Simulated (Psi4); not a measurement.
# HSE06/def2-TZVPP (core potential) run of I2 (iodine)

What is the energy change on altering one bond length of I2 (iodine) at HSE06/def2-TZVPP (core potential)? 

The results are computed with Psi4 1.11.

1 further run of the same task is left out (set aside as unsound or not needed).

### Step 1. The molecule

I2 has 2 atoms, charge 0, and is taken as a singlet. As SMILES, `II`. The shape is that of a PBE0-D4/def2-TZVP optimisation.

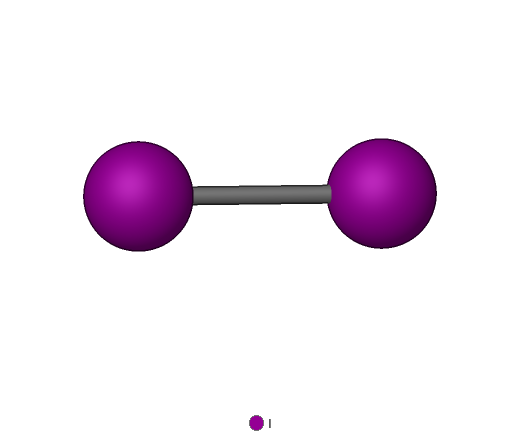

Viewed from a chosen angle; iodine purple.

### Step 2. The energy at HSE06/def2-TZVPP (core potential)

run.py reads:

```python
import psi4

psi4.set_memory(2200000000)
psi4.set_num_threads(1)
psi4.core.set_output_file('i2.out', False)

molecule = psi4.geometry("""
0 1
I
I 1 2.65569
units angstrom
symmetry c1
no_reorient
no_com
""")

psi4.set_options({
    'reference': 'rks',
    'puream': True,
    'e_convergence': 1e-09,
    'd_convergence': 1e-08,
    'scf_type': 'pk',
    'dft_radial_points': 99,
    'dft_spherical_points': 590,
})

e_tot, wfn = psi4.energy('hse06/def2-TZVPP', molecule=molecule, return_wfn=True)
psi4.oeprop(wfn, 'LOWDIN_CHARGES', 'DIPOLE', 'WIBERG_LOWDIN_INDICES', title='HSE06')
print(f'total energy {e_tot:.8f} hartree = {e_tot * 27.211386:.5f} eV')
```

On the command line:

```
$ python run.py
```

i2.out (excerpt; [...] marks lines left out):

```text
[...]
    !!!  WARNING: ECP capability is in beta. Please check occupations closely.  !!!
[...]
  Running in c1 symmetry.
[...]
  Nuclear repulsion =  124.538540518189251
[...]
  Multiplicity = 1
[...]
  Nalpha       = 25
  Nbeta        = 25
[...]
    Number of basis functions: 100
[...]
   @RKS iter   1:  -595.13851389350839   -4.26118e+00   9.49286e-03 ADIIS/DIIS
[...]
   @RKS iter   9:  -595.45804855698657    3.99154e-10   3.64589e-09 DIIS
[...]
    Orbital Energies [Eh]
    ---------------------
    Doubly Occupied:
       1A     -6.915739     2A     -6.915730     3A     -4.933225
       4A     -4.933029     5A     -4.917374     6A     -4.917374
       7A     -4.917358     8A     -4.917358     9A     -1.961504
      10A     -1.956591    11A     -1.954777    12A     -1.954777
      13A     -1.953353    14A     -1.953353    15A     -1.940544
      16A     -1.940544    17A     -1.940426    18A     -1.940425
      19A     -0.757363    20A     -0.664361    21A     -0.377338
      22A     -0.320446    23A     -0.320446    24A     -0.254731
      25A     -0.254731
[...]
  @RKS Final Energy:  -595.45804855698657
   => Energetics <=
    Nuclear Repulsion Energy =            124.5385405181892509
    One-Electron Energy =               -1283.9345223974301007
    Two-Electron Energy =                 598.5936538356559140
    DFT Exchange-Correlation Energy =     -34.6557205134015689
    Empirical Dispersion Energy =           0.0000000000000000
    VV10 Nonlocal Energy =                  0.0000000000000000
    Total Energy =                       -595.4580485569865687
[...]
 Multipole Moments:
 ------------------------------------------------------------------------------------
     Multipole            Electronic (a.u.)      Nuclear  (a.u.)        Total (a.u.)
 ------------------------------------------------------------------------------------
 L = 1.  Multiply by 2.5417464519 to convert [e a0] to [Debye]
 Dipole X            :         -0.0000000            0.0000000           -0.0000000
 Dipole Y            :         -0.0000000            0.0000000           -0.0000000
 Dipole Z            :          0.0000000            0.0000000            0.0000000
 Magnitude           :                                                    0.0000000
[...]
```

On the terminal:

```text
total energy -595.45804856 hartree = -16203.23881 eV
```

Wall time 26 s (1 thread of Intel Xeon at 2.50GHz (Skylake/Cascade Lake), shared host); peak memory 0.72 GiB.

### Step 3. The distorted shape, same level

i2.in reads:

```
memory 2.2 GB

molecule m {
  0 1
  I      0.00000000     0.00000000    -1.49675758
  I      0.00000000     0.00000000     5.02733290
  units au
  symmetry c1
}

set basis def2-TZVPP
set puream true
set e_convergence 1e-09
set d_convergence 1e-08
set scf_type pk
set dft_radial_points 99
set dft_spherical_points 590

e_tot, wfn = energy("hse06", return_wfn=True)
```

On the command line:

```
$ psi4 -i i2.in -o i2.out -n 1
```

i2.out (excerpt; [...] marks lines left out):

```text
[...]
    !!!  WARNING: ECP capability is in beta. Please check occupations closely.  !!!
[...]
  Running in c1 symmetry.
[...]
  Nuclear repulsion =   95.798794010594435
[...]
  Multiplicity = 1
[...]
  Nalpha       = 25
  Nbeta        = 25
[...]
    Number of basis functions: 100
[...]
   @RKS iter   1:  -595.07283692320038   -4.58767e+00   9.65890e-03 ADIIS/DIIS
[...]
   @RKS iter  10:  -595.40578971222294    5.03178e-10   6.12452e-09 DIIS
[...]
    Orbital Energies [Eh]
    ---------------------
    Doubly Occupied:
       1A     -6.922847     2A     -6.922844     3A     -4.941405
       4A     -4.941402     5A     -4.923658     6A     -4.923658
       7A     -4.923657     8A     -4.923657     9A     -1.966291
      10A     -1.965963    11A     -1.961185    12A     -1.961185
      13A     -1.961101    14A     -1.961101    15A     -1.946061
      16A     -1.946061    17A     -1.946059    18A     -1.946059
      19A     -0.712102    20A     -0.692322    21A     -0.329950
      22A     -0.295322    23A     -0.295322    24A     -0.277246
      25A     -0.277246
[...]
  @RKS Final Energy:  -595.40578971222294
   => Energetics <=
    Nuclear Repulsion Energy =             95.7987940105944347
    One-Electron Energy =               -1226.3022335537652907
    Two-Electron Energy =                 569.6729678738121265
    DFT Exchange-Correlation Energy =     -34.5753180428642537
    Empirical Dispersion Energy =           0.0000000000000000
    VV10 Nonlocal Energy =                  0.0000000000000000
    Total Energy =                       -595.4057897122229406
[...]
 Multipole Moments:
 ------------------------------------------------------------------------------------
     Multipole            Electronic (a.u.)      Nuclear  (a.u.)        Total (a.u.)
 ------------------------------------------------------------------------------------
 L = 1.  Multiply by 2.5417464519 to convert [e a0] to [Debye]
 Dipole X            :         -0.0000000            0.0000000           -0.0000000
 Dipole Y            :         -0.0000000            0.0000000           -0.0000000
 Dipole Z            :          0.0000002           -0.0000000            0.0000002
 Magnitude           :                                                    0.0000002
[...]
```

It took 26 s on 1 thread of Intel Xeon at 2.50GHz (Skylake/Cascade Lake), shared host; peak memory 0.71 GiB.

### Step 4. Results

At HSE06/def2-TZVPP (core potential):

| quantity | value |
| --- | --- |
| first shape: total energy | -595.45805 Eh |
| first shape: dipole moment | 0.00 D |
| first shape: HOMO energy | -6.93 eV |
| first shape: LUMO energy | -3.96 eV |
| first shape: HOMO–LUMO gap | 2.98 eV |
| distorted shape: total energy | -595.40579 Eh |
| distorted shape: dipole moment | 0.00 D |
| distorted shape: HOMO energy | -7.54 eV |
| distorted shape: LUMO energy | -6.30 eV |
| distorted shape: HOMO–LUMO gap | 1.24 eV |
| energy change with the I1–I2 bond stretched from 2.656 to 3.452 Å | 1.422 eV |

**Reading.** With the I1–I2 bond stretched from 2.656 to 3.452 Å the energy rises by 1.42 eV (33 kcal/mol). The first shape isn't relaxed at this level, so the change isn't measured from a minimum.
